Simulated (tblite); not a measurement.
# Geometry relaxation, with input and output: C$_{5}$H$_{4}$AlBr (part 1 of 2)

The run: geometry relaxation of C$_{5}$H$_{4}$AlBr. Method and program: GFN2-xTB geometry optimisation, gas phase (tblite 0.8.0).

It belongs to a series of runs on one base structure; here: H on Al replaced by propynyl.

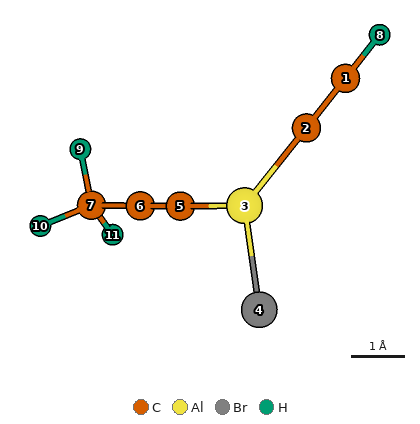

Figure 1. The starting structure (ball-and-stick view, seen at a tilt; atoms are numbered from 1 in the order of the input). Sticks mark near contacts. Bond lengths as drawn: Al–Br 2.36 Å, Al–C 1.92 to 1.96 Å, C–C 1.21 to 1.47 Å and C–H 1.07 to 1.13 Å.

Input
```
{"job": {"kind": "relax", "xc": "GFN2-xTB", "basis": "xTB"}, "charge": 0, "multiplicity": 1}
C      3.672900     0.053800     1.528600
C      2.864000     0.072800     0.611800
Al     1.589600     0.094000    -0.829300
Br     2.331700     0.682600    -2.993900
C     -0.336200    -0.077400    -0.498000
C     -1.522300    -0.197500    -0.292000
C     -2.961900    -0.350100    -0.037400
H      4.359300     0.047200     2.346800
H     -3.117000    -0.886800     0.946800
H     -3.389200    -1.026800    -0.795900
H     -3.485500     0.630700    -0.013400
```

The first line tells a small driver script what to run in tblite; the rest is the geometry in Å.

Machine: 1 CPU thread, shared host.

Launched with:
```bash
OMP_NUM_THREADS=1 python <driver script> task.json out
```

Output
```
step      E/eV     max force
  0    -484.65228    1.386
  1    -484.68559    2.428
  2    -484.76668    0.633
  3    -484.77931    1.341
  4    -484.80104    0.553
  5    -484.81191    0.435
  6    -484.82487    0.360
  7    -484.82763    0.213
  8    -484.82933    0.132
  9    -484.83006    0.121
 10    -484.83067    0.076
 11    -484.83100    0.060
 12    -484.83123    0.049
 13    -484.83141    0.043
 14    -484.83164    0.077
 15    -484.83196    0.102
 16    -484.83235    0.093
 17    -484.83264    0.051
 18    -484.83281    0.043
 19    -484.83293    0.044
 20    -484.83307    0.055
 21    -484.83321    0.048
 22    -484.83333    0.035
 23    -484.83343    0.040
 24    -484.83353    0.044
 25    -484.83368    0.044
 26    -484.83390    0.054
 27    -484.83414    0.051
 28    -484.83432    0.035
 29    -484.83443    0.036
 30    -484.83453    0.036
 31    -484.83466    0.036
 32    -484.83480    0.032
 33    -484.83491    0.029
 34    -484.83499    0.024
 35    -484.83509    0.032
 36    -484.83524    0.040
 37    -484.83546    0.040
 38    -484.83568    0.045
 39    -484.83586    0.039
 40    -484.83602    0.042
 41    -484.83618    0.039
 42    -484.83631    0.032
 43    -484.83639    0.020
 44    -484.83643    0.018
 45    -484.83648    0.022
 46    -484.83658    0.034
 47    -484.83675    0.063
 48    -484.83705    0.078
 49    -484.83735    0.063
 50    -484.83755    0.057
 51    -484.83763    0.025
 52    -484.83770    0.036
 53    -484.83778    0.057
 54    -484.83790    0.078
 55    -484.83804    0.071
 56    -484.83817    0.047
 57    -484.83824    0.027
 58    -484.83826    0.014
 59    -484.83828    0.017
 60    -484.83831    0.027
 61    -484.83836    0.039
 62    -484.83843    0.039
 63    -484.83850    0.027
 64    -484.83855    0.030
 65    -484.83861    0.033
 66    -484.83870    0.055
 67    -484.83884    0.066
 68    -484.83900    0.051
 69    -484.83911    0.030
 70    -484.83917    0.026
 71    -484.83921    0.033
 72    -484.83924    0.023
 73    -484.83926    0.014
 74    -484.83926    0.012
 75    -484.83927    0.014
 76    -484.83929    0.017
 77    -484.83931    0.014
 78    -484.83933    0.009
```

Trajectory as extended XYZ (Å, eV, eV/Å), 42 of the 79 frames kept, from step=0 to step=78
```
11
Properties=species:S:1:pos:R:3:forces:R:3 step=0 energy=-484.65228
C     3.6729    0.0538    1.5286   -0.4920   0.0240  -0.5130
C     2.8640    0.0728    0.6118    1.0180  -0.1380   0.9300
Al    1.5896    0.0940   -0.8293   -0.3980   0.5670  -0.9060
Br    2.3317    0.6826   -2.9939   -0.3680  -0.3910   1.0990
C    -0.3362   -0.0774   -0.4980    0.9320  -0.0260  -0.2920
C    -1.5223   -0.1975   -0.2920   -1.3500  -0.0450   0.2450
C    -2.9619   -0.3501   -0.0374    0.2430  -0.5030   0.6410
H     4.3593    0.0472    2.3468   -0.2970   0.0060  -0.3760
H    -3.1170   -0.8868    0.9468    0.2280   0.7290  -0.8290
H    -3.3892   -1.0268   -0.7959    0.0770   0.5020   0.0970
H    -3.4855    0.6307   -0.0134    0.4050  -0.7260  -0.0960
11
Properties=species:S:1:pos:R:3:forces:R:3 step=2 energy=-484.76668
C     3.6752    0.0542    1.5327   -0.4200   0.0150  -0.4740
C     2.8769    0.0688    0.6188    0.0620  -0.0770  -0.1510
Al    1.5798    0.1120   -0.8543   -0.1360   0.3270   0.1080
Br    2.3203    0.6703   -2.9596   -0.1780  -0.2180   0.5240
C    -0.3338   -0.0808   -0.5027   -0.5820  -0.1200  -0.0480
C    -1.5344   -0.1961   -0.2893    0.5650   0.0490  -0.0400
C    -2.9571   -0.3642   -0.0206    0.2360   0.1350  -0.4610
H     4.3490    0.0474    2.3338    0.2010  -0.0050   0.2280
H    -3.1103   -0.8657    0.9245    0.0480   0.0090   0.3490
H    -3.3871   -1.0113   -0.7930    0.0020   0.2190  -0.0110
H    -3.4730    0.6080   -0.0162    0.2010  -0.3340  -0.0220
11
Properties=species:S:1:pos:R:3:forces:R:3 step=4 energy=-484.80104
C     3.6694    0.0548    1.5269   -0.3520   0.0130  -0.4040
C     2.8751    0.0648    0.6053    0.2800  -0.0400   0.1640
Al    1.5705    0.1300   -0.8550   -0.2650   0.1190   0.4710
Br    2.3101    0.6582   -2.9295   -0.0330  -0.0780   0.0780
C    -0.3412   -0.0851   -0.5089    0.4070   0.0210  -0.1940
C    -1.5304   -0.1952   -0.2877   -0.1300  -0.0380   0.0080
C    -2.9450   -0.3644   -0.0315    0.0770  -0.2000   0.2160
H     4.3511    0.0472    2.3357   -0.0700  -0.0070  -0.0930
H    -3.1059   -0.8586    0.9305    0.1160   0.0820   0.0070
H    -3.3865   -0.9987   -0.7936   -0.0430  -0.0330  -0.2110
H    -3.4617    0.5897   -0.0181    0.0120   0.1600  -0.0420
11
Properties=species:S:1:pos:R:3:forces:R:3 step=6 energy=-484.82487
C     3.6601    0.0557    1.5170    0.0630   0.0050   0.0690
C     2.8780    0.0599    0.5915    0.0200   0.0040  -0.0160
Al    1.5509    0.1499   -0.8270    0.0760   0.0520   0.1540
Br    2.3009    0.6449   -2.9035   -0.0200  -0.0310   0.0280
C    -0.3340   -0.0877   -0.5227   -0.3590  -0.0110   0.0230
C    -1.5249   -0.1967   -0.2880    0.2530  -0.0470  -0.0790
C    -2.9350   -0.3738   -0.0294   -0.1250   0.0390  -0.0170
H     4.3446    0.0467    2.3267   -0.1170  -0.0100  -0.1620
H    -3.0956   -0.8502    0.9370    0.0820  -0.0490   0.0280
H    -3.3877   -0.9918   -0.8056    0.0590  -0.0410  -0.0130
H    -3.4518    0.5855   -0.0219    0.0680   0.0890  -0.0150
11
Properties=species:S:1:pos:R:3:forces:R:3 step=8 energy=-484.82933
C     3.6581    0.0563    1.5147    0.0210   0.0040   0.0130
C     2.8804    0.0587    0.5871   -0.0090   0.0170  -0.0090
Al    1.5477    0.1586   -0.8123    0.0190   0.0150  -0.0180
Br    2.2968    0.6392   -2.8935   -0.0210  -0.0170   0.0320
C    -0.3379   -0.0879   -0.5278   -0.0180   0.0310  -0.0090
C    -1.5240   -0.2005   -0.2896   -0.1170  -0.0600  -0.0110
C    -2.9356   -0.3748   -0.0300   -0.0400   0.0310  -0.0140
H     4.3393    0.0460    2.3188    0.0410  -0.0130   0.0200
H    -3.0886   -0.8498    0.9399    0.0420  -0.0340  -0.0320
H    -3.3853   -0.9915   -0.8095    0.0360  -0.0360   0.0330
H    -3.4454    0.5884   -0.0237    0.0480   0.0630  -0.0050
11
Properties=species:S:1:pos:R:3:forces:R:3 step=10 energy=-484.83067
C     3.6587    0.0567    1.5146    0.0040   0.0030  -0.0090
C     2.8813    0.0596    0.5868    0.0090   0.0180   0.0210
Al    1.5478    0.1611   -0.8090   -0.0730  -0.0070  -0.0210
Br    2.2948    0.6370   -2.8902   -0.0110  -0.0090   0.0080
C    -0.3423   -0.0860   -0.5292    0.0410   0.0310  -0.0120
C    -1.5279   -0.2050   -0.2915   -0.0420  -0.0130  -0.0180
C    -2.9389   -0.3733   -0.0305    0.0190  -0.0060  -0.0010
H     4.3401    0.0449    2.3175    0.0590  -0.0130   0.0420
H    -3.0843   -0.8521    0.9386    0.0000  -0.0070  -0.0210
H    -3.3827   -0.9942   -0.8087   -0.0240  -0.0190   0.0140
H    -3.4411    0.5939   -0.0245    0.0190   0.0210  -0.0010
11
Properties=species:S:1:pos:R:3:forces:R:3 step=11 energy=-484.83100
C     3.6593    0.0569    1.5148    0.0120   0.0020   0.0000
C     2.8815    0.0604    0.5871    0.0080   0.0190   0.0240
Al    1.5465    0.1615   -0.8089   -0.0590  -0.0090   0.0020
Br    2.2940    0.6363   -2.8893   -0.0080  -0.0060  -0.0040
C    -0.3435   -0.0848   -0.5296    0.0120   0.0230  -0.0070
C    -1.5292   -0.2065   -0.2926    0.0150   0.0050  -0.0250
C    -2.9398   -0.3728   -0.0307    0.0210  -0.0130  -0.0050
H     4.3417    0.0443    2.3181    0.0370  -0.0120   0.0160
H    -3.0831   -0.8531    0.9377   -0.0120   0.0020  -0.0080
H    -3.3825   -0.9955   -0.8079   -0.0400  -0.0080   0.0070
H    -3.4395    0.5960   -0.0247    0.0130  -0.0020  -0.0010
11
Properties=species:S:1:pos:R:3:forces:R:3 step=13 energy=-484.83141
C     3.6610    0.0572    1.5154    0.0200   0.0000   0.0110
C     2.8819    0.0623    0.5884   -0.0050   0.0190   0.0190
Al    1.5428    0.1618   -0.8082    0.0280  -0.0010   0.0300
Br    2.2925    0.6350   -2.8881   -0.0070  -0.0060  -0.0070
C    -0.3446   -0.0822   -0.5305   -0.0220   0.0120  -0.0030
C    -1.5303   -0.2081   -0.2952    0.0310   0.0110  -0.0210
C    -2.9398   -0.3730   -0.0315   -0.0010  -0.0140  -0.0100
H     4.3452    0.0429    2.3190    0.0040  -0.0090  -0.0250
H    -3.0823   -0.8540    0.9363   -0.0130   0.0090   0.0070
H    -3.3844   -0.9972   -0.8066   -0.0420   0.0080   0.0010
H    -3.4367    0.5979   -0.0250    0.0080  -0.0260  -0.0020
11
Properties=species:S:1:pos:R:3:forces:R:3 step=15 energy=-484.83196
C     3.6646    0.0576    1.5164    0.0100  -0.0020   0.0020
C     2.8822    0.0667    0.5921   -0.0180   0.0150   0.0100
Al    1.5401    0.1625   -0.8043    0.0990   0.0180   0.0180
Br    2.2896    0.6323   -2.8864   -0.0100  -0.0110   0.0090
C    -0.3460   -0.0775   -0.5325    0.0000   0.0040  -0.0060
C    -1.5309   -0.2094   -0.3003   -0.0280  -0.0130  -0.0010
C    -2.9394   -0.3749   -0.0335   -0.0270  -0.0070  -0.0060
H     4.3507    0.0401    2.3182    0.0040  -0.0070  -0.0260
H    -3.0823   -0.8540    0.9352    0.0020   0.0070   0.0120
H    -3.3912   -0.9986   -0.8050   -0.0210   0.0130  -0.0070
H    -3.4321    0.5978   -0.0257   -0.0120  -0.0180  -0.0040
11
Properties=species:S:1:pos:R:3:forces:R:3 step=17 energy=-484.83264
C     3.6702    0.0579    1.5177    0.0010  -0.0030  -0.0060
C     2.8818    0.0741    0.5987   -0.0110   0.0060   0.0110
Al    1.5420    0.1645   -0.7978    0.0400   0.0300  -0.0120
Br    2.2849    0.6278   -2.8840   -0.0020  -0.0130   0.0120
C    -0.3480   -0.0704   -0.5358    0.0220  -0.0090  -0.0030
C    -1.5327   -0.2122   -0.3079   -0.0320  -0.0310   0.0100
C    -2.9406   -0.3781   -0.0365   -0.0200   0.0060   0.0020
H     4.3594    0.0356    2.3157    0.0240  -0.0040  -0.0020
H    -3.0821   -0.8537    0.9342    0.0150   0.0020   0.0080
H    -3.4026   -0.9998   -0.8033    0.0040   0.0100  -0.0170
H    -3.4269    0.5970   -0.0270   -0.0420   0.0060  -0.0040
11
Properties=species:S:1:pos:R:3:forces:R:3 step=19 energy=-484.83293
C     3.6725    0.0579    1.5181    0.0090  -0.0020   0.0030
C     2.8811    0.0770    0.6019    0.0000   0.0050   0.0130
Al    1.5448    0.1666   -0.7961   -0.0400   0.0170  -0.0020
Br    2.2835    0.6257   -2.8831    0.0090  -0.0080  -0.0070
C    -0.3485   -0.0687   -0.5367   -0.0020  -0.0160   0.0050
C    -1.5336   -0.2146   -0.3101    0.0130  -0.0100   0.0020
C    -2.9423   -0.3789   -0.0373    0.0040   0.0090   0.0010
H     4.3636    0.0338    2.3144    0.0240  -0.0040   0.0000
H    -3.0815   -0.8535    0.9344    0.0080   0.0020  -0.0030
H    -3.4064   -0.9996   -0.8037    0.0090   0.0060  -0.0100
H    -3.4279    0.5968   -0.0276   -0.0340   0.0010  -0.0020
11
Properties=species:S:1:pos:R:3:forces:R:3 step=21 energy=-484.83321
C     3.6753    0.0576    1.5187    0.0100   0.0000   0.0040
C     2.8802    0.0800    0.6056    0.0020   0.0090   0.0100
Al    1.5449    0.1703   -0.7948   -0.0440  -0.0010   0.0200
Br    2.2830    0.6231   -2.8827    0.0140  -0.0020  -0.0140
C    -0.3489   -0.0688   -0.5371   -0.0250  -0.0190   0.0100
C    -1.5341   -0.2176   -0.3116    0.0180   0.0250  -0.0020
C    -2.9436   -0.3787   -0.0381    0.0090   0.0040  -0.0050
H     4.3692    0.0319    2.3130    0.0110  -0.0050  -0.0130
H    -3.0801   -0.8531    0.9344   -0.0050   0.0020  -0.0140
H    -3.4087   -0.9987   -0.8050    0.0120   0.0010   0.0040
H    -3.4318    0.5965   -0.0284   -0.0020  -0.0120   0.0000
11
Properties=species:S:1:pos:R:3:forces:R:3 step=23 energy=-484.83343
C     3.6787    0.0575    1.5193    0.0020   0.0020  -0.0070
C     2.8795    0.0840    0.6097   -0.0070   0.0130   0.0020
Al    1.5423    0.1739   -0.7916    0.0100  -0.0090   0.0140
Br    2.2826    0.6199   -2.8820    0.0060  -0.0040   0.0100
C    -0.3501   -0.0692   -0.5376   -0.0050  -0.0140   0.0060
C    -1.5351   -0.2191   -0.3137   -0.0180   0.0360   0.0040
C    -2.9443   -0.3787   -0.0395   -0.0050  -0.0010  -0.0040
H     4.3759    0.0294    2.3109    0.0050  -0.0050  -0.0170
H    -3.0790   -0.8526    0.9334   -0.0110  -0.0050  -0.0100
H    -3.4110   -0.9980   -0.8056    0.0130  -0.0090   0.0010
H    -3.4342    0.5956   -0.0292    0.0110  -0.0050   0.0010
11
Properties=species:S:1:pos:R:3:forces:R:3 step=25 energy=-484.83368
C     3.6827    0.0576    1.5193   -0.0060   0.0040  -0.0160
C     2.8781    0.0896    0.6145   -0.0120   0.0130  -0.0040
Al    1.5398    0.1768   -0.7870    0.0410  -0.0100  -0.0140
Br    2.2828    0.6160   -2.8803   -0.0040  -0.0070   0.0410
C    -0.3519   -0.0710   -0.5374    0.0300   0.0000   0.0000
C    -1.5373   -0.2171   -0.3157   -0.0320   0.0210   0.0100
C    -2.9454   -0.3788   -0.0413   -0.0160  -0.0010   0.0020
H     4.3838    0.0260    2.3071    0.0090  -0.0050  -0.0110
H    -3.0789   -0.8526    0.9313   -0.0120  -0.0130   0.0060
H    -3.4123   -0.9983   -0.8063    0.0080  -0.0190  -0.0140
H    -3.4360    0.5943   -0.0301   -0.0040   0.0170   0.0000
11
Properties=species:S:1:pos:R:3:forces:R:3 step=27 energy=-484.83414
C     3.6894    0.0580    1.5181   -0.0070   0.0050  -0.0190
C     2.8745    0.1007    0.6230   -0.0020   0.0100  -0.0020
Al    1.5381    0.1808   -0.7799    0.0160  -0.0190  -0.0270
Br    2.2843    0.6090   -2.8751   -0.0060  -0.0050   0.0500
C    -0.3542   -0.0759   -0.5359    0.0290   0.0230   0.0010
C    -1.5418   -0.2105   -0.3176    0.0070  -0.0140   0.0110
C    -2.9490   -0.3785   -0.0440   -0.0080   0.0030   0.0050
H     4.3984    0.0199    2.2983    0.0080  -0.0030  -0.0060
H    -3.0803   -0.8539    0.9278   -0.0130  -0.0130   0.0130
H    -3.4124   -1.0001   -0.8092    0.0010  -0.0120  -0.0210
H    -3.4415    0.5931   -0.0315   -0.0250   0.0250  -0.0040
11
Properties=species:S:1:pos:R:3:forces:R:3 step=29 energy=-484.83443
C     3.6930    0.0585    1.5165    0.0060   0.0050  -0.0060
C     2.8721    0.1075    0.6274    0.0040   0.0050  -0.0040
Al    1.5381    0.1816   -0.7771   -0.0190  -0.0240   0.0060
Br    2.2855    0.6050   -2.8698    0.0080   0.0020   0.0110
C    -0.3545   -0.0782   -0.5344   -0.0100   0.0270   0.0070
C    -1.5435   -0.2069   -0.3176    0.0240  -0.0250   0.0100
C    -2.9516   -0.3778   -0.0453    0.0070   0.0040  -0.0010
H     4.4068    0.0164    2.2925    0.0010  -0.0010  -0.0100
H    -3.0822   -0.8553    0.9264   -0.0120   0.0020  -0.0070
H    -3.4114   -1.0016   -0.8120    0.0060   0.0100  -0.0020
H    -3.4467    0.5933   -0.0325   -0.0130  -0.0050  -0.0060
11
Properties=species:S:1:pos:R:3:forces:R:3 step=30 energy=-484.83453
C     3.6942    0.0588    1.5158    0.0090   0.0030  -0.0030
C     2.8714    0.1098    0.6286    0.0050   0.0020  -0.0040
Al    1.5379    0.1811   -0.7761   -0.0210  -0.0200   0.0210
Br    2.2858    0.6038   -2.8676    0.0140   0.0040  -0.0070
C    -0.3546   -0.0776   -0.5340   -0.0230   0.0230   0.0090
C    -1.5436   -0.2069   -0.3173    0.0130  -0.0200   0.0120
C    -2.9522   -0.3776   -0.0458    0.0080   0.0010  -0.0020
H     4.4093    0.0152    2.2905   -0.0010   0.0010  -0.0110
H    -3.0831   -0.8557    0.9259   -0.0120   0.0070  -0.0140
H    -3.4113   -1.0019   -0.8130    0.0090   0.0170   0.0050
H    -3.4485    0.5935   -0.0330   -0.0020  -0.0190  -0.0070
11
Properties=species:S:1:pos:R:3:forces:R:3 step=32 energy=-484.83480
C     3.6989    0.0599    1.5134    0.0070   0.0000  -0.0030
C     2.8698    0.1172    0.6324    0.0090  -0.0110  -0.0010
Al    1.5357    0.1793   -0.7714    0.0000   0.0030   0.0230
Br    2.2874    0.5998   -2.8611    0.0180   0.0030  -0.0220
C    -0.3559   -0.0748   -0.5323   -0.0270   0.0090   0.0120
C    -1.5445   -0.2076   -0.3163   -0.0210  -0.0020   0.0150
C    -2.9537   -0.3771   -0.0474   -0.0030  -0.0080  -0.0020
H     4.4181    0.0115    2.2838    0.0030   0.0060  -0.0060
H    -3.0864   -0.8566    0.9234   -0.0120   0.0090  -0.0100
H    -3.4107   -1.0018   -0.8155    0.0070   0.0150   0.0020
H    -3.4533    0.5927   -0.0351    0.0200  -0.0230  -0.0080
11
Properties=species:S:1:pos:R:3:forces:R:3 step=34 energy=-484.83499
C     3.7037    0.0608    1.5113    0.0060  -0.0030  -0.0020
C     2.8688    0.1234    0.6363    0.0070  -0.0180  -0.0020
Al    1.5335    0.1788   -0.7659    0.0080   0.0220  -0.0070
Br    2.2898    0.5959   -2.8564    0.0090  -0.0040  -0.0020
C    -0.3585   -0.0727   -0.5301    0.0000   0.0060   0.0100
C    -1.5467   -0.2074   -0.3149   -0.0170   0.0060   0.0110
C    -2.9555   -0.3773   -0.0490   -0.0140  -0.0120   0.0020
H     4.4268    0.0084    2.2773    0.0110   0.0090   0.0030
H    -3.0898   -0.8569    0.9207   -0.0160  -0.0040   0.0120
H    -3.4100   -1.0013   -0.8180   -0.0060  -0.0060  -0.0170
H    -3.4565    0.5908   -0.0373    0.0120   0.0050  -0.0070
11
Properties=species:S:1:pos:R:3:forces:R:3 step=36 energy=-484.83524
C     3.7098    0.0616    1.5087    0.0070  -0.0040   0.0010
C     2.8685    0.1282    0.6403    0.0040  -0.0210  -0.0060
Al    1.5316    0.1803   -0.7604   -0.0070   0.0270  -0.0280
Br    2.2940    0.5913   -2.8518   -0.0030  -0.0090   0.0210
C    -0.3622   -0.0699   -0.5261    0.0230   0.0080   0.0090
C    -1.5503   -0.2064   -0.3117    0.0190   0.0030   0.0000
C    -2.9590   -0.3788   -0.0505   -0.0090  -0.0050   0.0030
H     4.4375    0.0060    2.2700    0.0140   0.0110   0.0060
H    -3.0957   -0.8576    0.9187   -0.0230  -0.0170   0.0170
H    -3.4093   -1.0009   -0.8227   -0.0170  -0.0230  -0.0200
H    -3.4593    0.5887   -0.0406   -0.0090   0.0300  -0.0030
11
Properties=species:S:1:pos:R:3:forces:R:3 step=38 energy=-484.83568
C     3.7204    0.0626    1.5035    0.0060  -0.0050   0.0030
C     2.8692    0.1326    0.6451    0.0010  -0.0220  -0.0080
Al    1.5282    0.1841   -0.7531   -0.0130   0.0220  -0.0090
Br    2.3022    0.5837   -2.8427   -0.0120  -0.0090   0.0210
C    -0.3674   -0.0623   -0.5172    0.0240   0.0060   0.0110
C    -1.5553   -0.2057   -0.3040    0.0430  -0.0020  -0.0140
C    -2.9656   -0.3819   -0.0527    0.0090   0.0140  -0.0050
H     4.4553    0.0042    2.2582    0.0060   0.0130  -0.0020
H    -3.1094   -0.8601    0.9165   -0.0250  -0.0180  -0.0150
H    -3.4084   -1.0013   -0.8323   -0.0140  -0.0230   0.0150
H    -3.4638    0.5868   -0.0471   -0.0240   0.0240   0.0040
```

Time and hardware: the GFN2-xTB geometry optimisation behind this (11 atoms in its input) took 0.81 s of wall time on one thread of Arm Neoverse N1, with a peak memory of 0.18 GiB. The machine was shared with other jobs.
